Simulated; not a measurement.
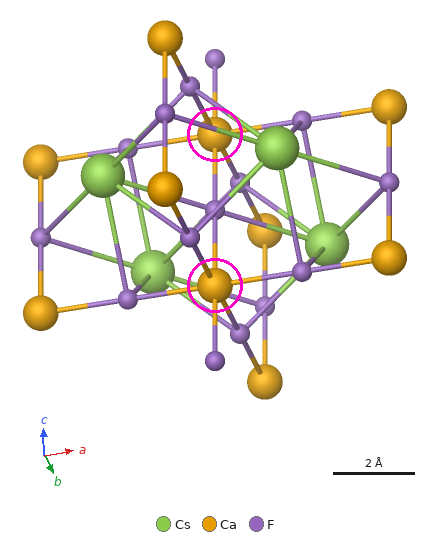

Perfect CsCaF3. The picture is a ball-and-stick view of the atoms within 5.5 Å of one point, seen from a free direction.

These are results of DFT, PBEsol, PAW, plane waves, not measurements. Set-up: plane-wave cutoff 420 eV; k-point mesh 1 × 1 × 1; mesh shifted by (0.25, 0.25, 0.25); no spin polarisation. Fermi-Dirac smearing of 0.01 eV. The axes drawn are those of the host's conventional cell.

Two calcium atoms are replaced by antimony, the two sites 4.5 Å apart at the ringed places, in charge state 0. The supercell has 40 sites, and the atoms are relaxed at the host's cell.

Predict the relaxed surroundings of the defect.

Answer. One site: in the host the Ca atom has 6 F at 2.25 Å; the Sb atom ends with 5 F at 2.00 to 2.25 Å. The other site: in the host the Ca atom has 6 F at 2.25 Å; the Sb atom ends with 4 F at 2.28 to 2.29 Å. Of the host's atoms, a fluorine atom moves furthest from its site, by 2.42 Å. The Sb atom itself moves about 0.28 Å from where it was put, the exact value depending on how a shift of the host is counted. The Sb atom itself moves about 0.21 Å from where it was put, the exact value depending on how a shift of the host is counted.

The relaxed defect, seen from the same direction:

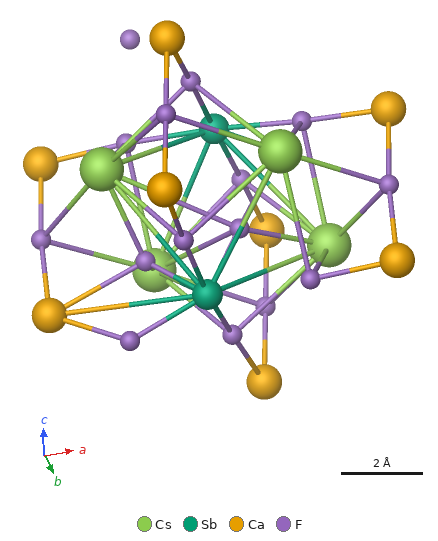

Timing: the PBEsol relaxation behind this (40 atoms in its input) took 48 s (wall time) on 8 threads of Intel Xeon 6975P-C. The command was `dft run in.yaml --threads 8 --pin off --max-ram 13300MiB --runs-dir r --events-out ev --progress --plain`. The machine was shared, and the program was a development build.
